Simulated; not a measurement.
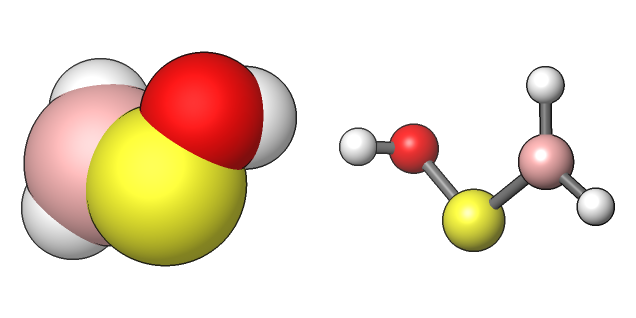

Two views of one molecule. Colours: boron pink, sulfur yellow, oxygen red, hydrogen white.

Computed geometry: PBE0-D4/def2-TZVP optimisation. No frequency run is at hand to confirm it as a minimum.

Identify the structure.

Formula BH3OS. As SMILES it reads `BSO`. It has no ring. Among its groups: B–H bond. This geometry has C1 symmetry. Coordination: 1 B trigonal planar; 1 S bent; 1 O bent.

Cost: the PBE0-D4/def2-TZVP relaxation behind this (6 atoms in its input) took 61 s (wall time) on 2 threads of Arm Neoverse V2. The host was shared, and the program was a development build.
